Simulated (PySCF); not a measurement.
## Electronic structure of C$_{7}$H$_{10}$OSi (SMILES C=C1C=C/C1=C(\C)O[SiH3]) in real space

```tsv
atom	x (Å)	y (Å)	z (Å)
C	-1.8931	-1.7793	-0.9648
C	-1.8929	-0.5044	-0.5714
C	-2.8666	0.6119	-0.5146
C	-1.9458	1.4624	0.0215
C	-0.8861	0.4374	0.0165
C	0.4048	0.3583	0.3741
C	1.1821	1.4864	0.9662
O	1.0505	-0.8301	0.2294
Si	2.6798	-1.1629	0.0473
H	-2.7926	-2.2448	-1.3753
H	-0.9879	-2.3826	-0.8776
H	-3.9167	0.7077	-0.7937
H	-1.9797	2.5073	0.3362
H	0.5708	2.3949	1.0357
H	1.5379	1.2296	1.9782
H	2.0719	1.7238	0.3566
H	3.2440	-0.4470	-1.1373
H	3.4542	-0.7676	1.2623
H	2.7560	-2.6335	-0.1493
```

Geometry: PBE0-D3(BJ)/def2-SVP.

Method: PBE0/pcSseg-1, SCF density, gas phase, non-relativistic in PySCF 2.14.0.

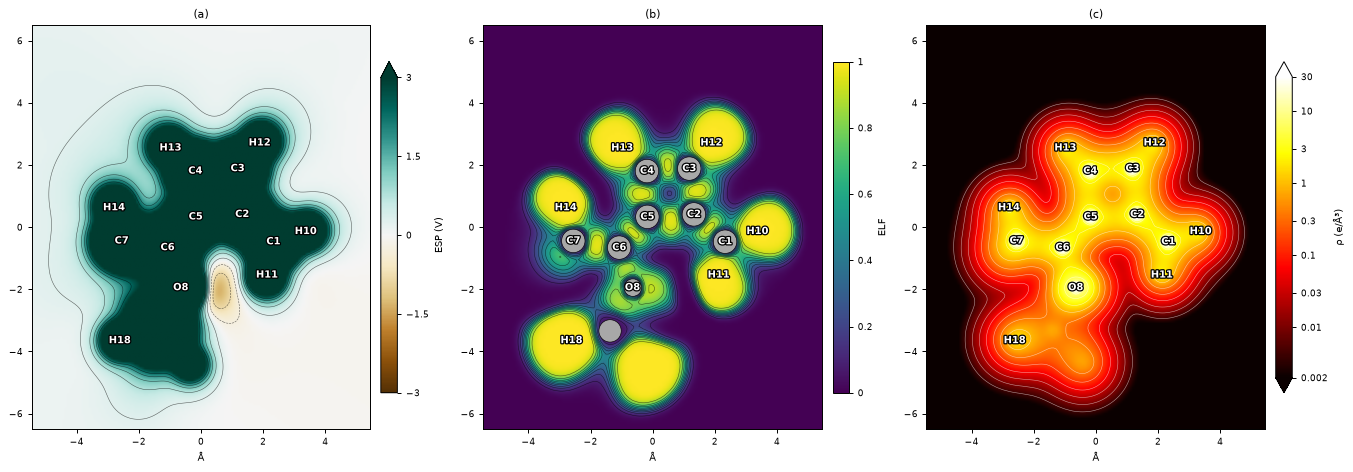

Figure 1. (a) electrostatic potential; (b) ELF; (c) electron density on the plane of atoms C6, C7 and H14. Grey discs cover the atomic cores in the ELF map.

What does the map show?

Answer. The plane passes through C, O and H nuclei. C–C (1.33 Å): ρ at the midpoint is about 2.3 e/Å³; the ELF peaks at about 0.95 between the atoms (a multiple bond). C–O (1.36 Å): the density is about 2.3 e/Å³ at the midpoint, with its minimum of 1.9 e/Å³ about 0.5 Å from C; the ELF peaks at about 0.90 between the atoms: a shared but strongly polarised pair. C–H (1.09 Å): ρ is about 2 e/Å³ halfway; the ELF climbs to about 1 towards the hydrogen, as it does in any bond to H; an ordinary covalent bond to hydrogen. C–C (1.47 Å): the density is about 1.8 e/Å³ at the midpoint; the ELF peaks at about 0.95 between the atoms, as expected for a shared electron pair. In this plane, outside the dense part of the molecule, the potential is most negative (−1.3 V) near O8.

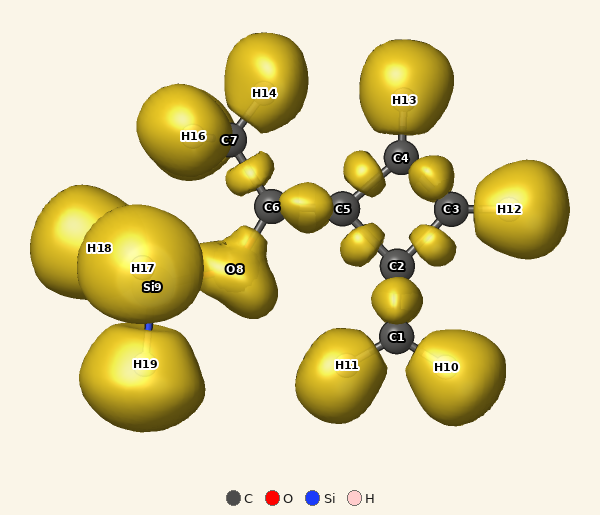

Figure 2. Isosurface of the ELF at 0.75 (yellow), seen across its widest extent. Core shells and regions of very low density are left out.

Describe the localisation domains.

Answer. The ELF exceeds this value in seven regions between bonded C–C atoms (shared pairs), ten regions around hydrogen nuclei and one region on O in which the atom's valence shell and bonds are merged.

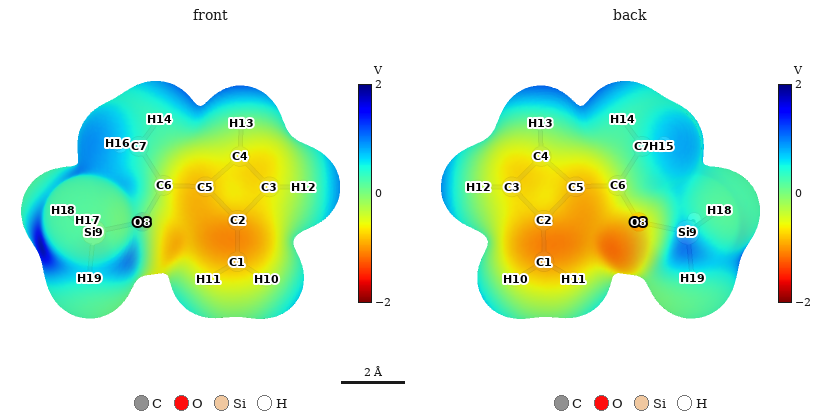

Figure 3. The electrostatic potential painted on the density surface at 0.002 e/bohr³, seen from the front and from behind; the colour scale runs from red (negative) to blue (positive).

Where is the surface potential most negative and most positive?

Answer. The most negative region (about −1.1 V) lies over C1, C2 and O8, the most positive (about +1.6 V) over Si9.

What dipole moment does the calculation give?

Answer. Its dipole moment is 1.72 D.

Run time: the PBE0/pcSseg-1 NMR shielding run behind this (19 atoms in its input) needed 1.9 min of wall time on one thread of AMD EPYC, with a peak memory of 0.93 GiB. The host was shared with other jobs.
